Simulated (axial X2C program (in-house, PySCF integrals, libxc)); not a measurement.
# Relativistic diatomic calculation, with input and output: CmAt

- system: CmAt, single determinant with Ω = 7/2.
- method: PBE0, two-component X2C with atomic mean-field Coulomb and Gaunt terms, Cm dyall-cv3z, At dyall-cv3z (cores contracted) (axial X2C program (in-house, PySCF integrals, libxc))

Summary:

```
                 quantity                                                                  value
                  outcome                                                              converged
           bond length rₑ                                                                2.955 Å
                       ωₑ                                                             127.5 cm⁻¹
    energy at the minimum                                                   −54169.81440 hartree
depth below the fragments                                                                2.73 eV
                 hardware  2 threads of Arm Neoverse V2, 24 GiB of memory available, shared host
                wall time                                                   45 s (CPU time 90 s)
```

Input:
```
{"zs": [96, 85], "q": 0, "bas": ["dyall-cv3z", "dyall-cv3z"], "levels": ["PBE0", "HF", "B3LYP", "TPSS", "PBE50"], "cc": true, "r0": 3.13, "thr": -1.0, "nmax": 140}
```

The line is the task of a batch: nuclear charges, charge, bases, the levels to run, a first guess of the distance and further settings. This report covers PBE0 with spin-orbit coupling. The log is that of the reference distance 2.965 Å, started from orbitals converged before.

Launched within a batch (the task file carries these settings):
```bash
python <driver script> task.json out
```

Log:
```
two-component X2C + atomic mean field  PBE0
basis functions 361  fitting functions 1760  grid points 5807
iter        total energy     max residual
   1     -54169.814389228     1.88e-05
   2     -54169.814389257     1.12e-05
   3     -54169.814389268     8.06e-06
   4     -54169.814389284     2.61e-06
   5     -54169.814389286     1.53e-06
   6     -54169.814389288     8.61e-07
converged
one-electron -76462.38512543  Coulomb 21843.34717217  exact exchange -233.33676112  xc functional -715.23488614  nuclear repulsion 1456.35279633  atomic mean-field constant -58.55758509
```

The points of the curve:

```csv
R (Å),E (hartree),"dipole (D; origin at the first atom, positive when the second is positive)",highest filled (eV),lowest empty (eV)
2.579,−54169.786227,−1.67,−4.38,−1.85
2.698,−54169.803141,−1.89,−4.48,−1.99
2.787,−54169.810109,−2.13,−4.56,−2.09
2.876,−54169.813551,−2.42,−4.64,−2.23
2.965,−54169.814389,−2.77,−4.72,−2.40
3.069,−54169.812977,−3.21,−4.82,−2.59
3.173,−54169.809765,−3.69,−4.92,−2.77
3.306,−54169.803934,−4.35,−5.03,−2.98
3.469,−54169.795366,−5.19,−5.14,−3.21
3.706,−54169.781917,−6.40,−5.23,−3.48
4.032,−54169.764130,−7.94,−5.10,−3.76
4.447,−54169.745051,−9.62,−4.85,−3.80
```

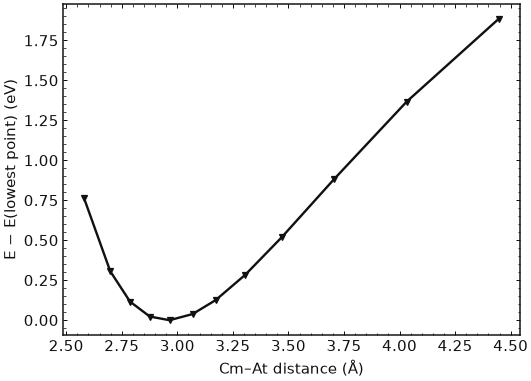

Fig. 1: Energy at 12 bond lengths, for one set of occupations held fixed; the line joins the points. A polynomial of degree 6 through 9 points gives rₑ = 2.955 Å, ωₑ = 127.5 cm⁻¹, ωₑxₑ = 0.18 cm⁻¹ and Bₑ = 0.01701 cm⁻¹. The minimum lies 2.73 eV below Cm + At, each computed as one determinant at the same level.

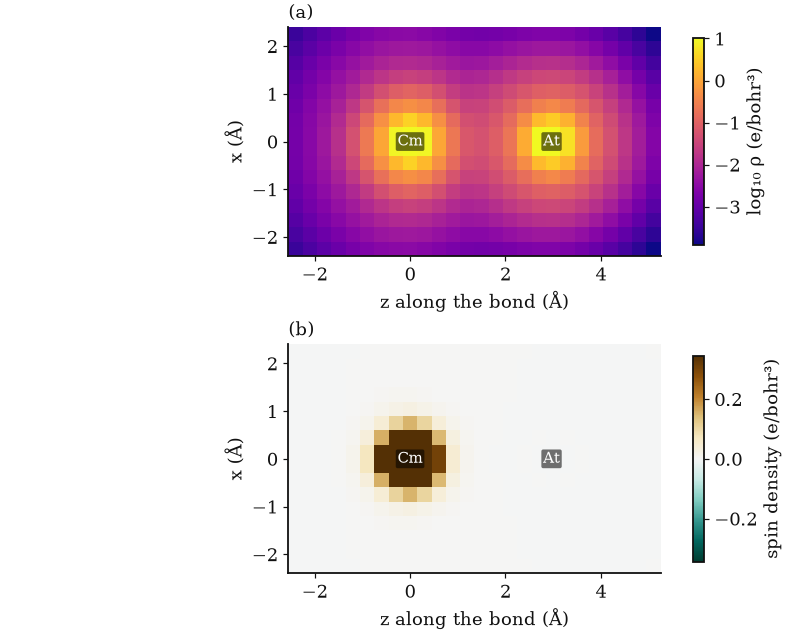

Fig. 2: (a) electron density on a logarithmic scale; (b) spin density, in a plane that holds the axis, at 2.96 Å, on points 0.3 Å apart (one half computed, the other mirrored); the structure near the nuclei is finer than these points.

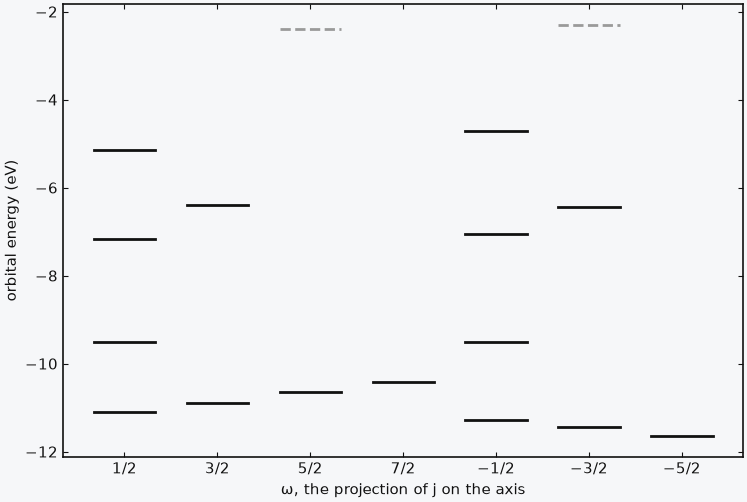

Fig. 3: Orbital energies near the frontier at 2.96 Å, filled (solid) and empty (dashed). The highest filled spinor (−1/2; 69 % Cm s, 11 % Cm d) lies at −4.72 eV, the lowest empty one (5/2; 100 % Cm f) at −2.40 eV.
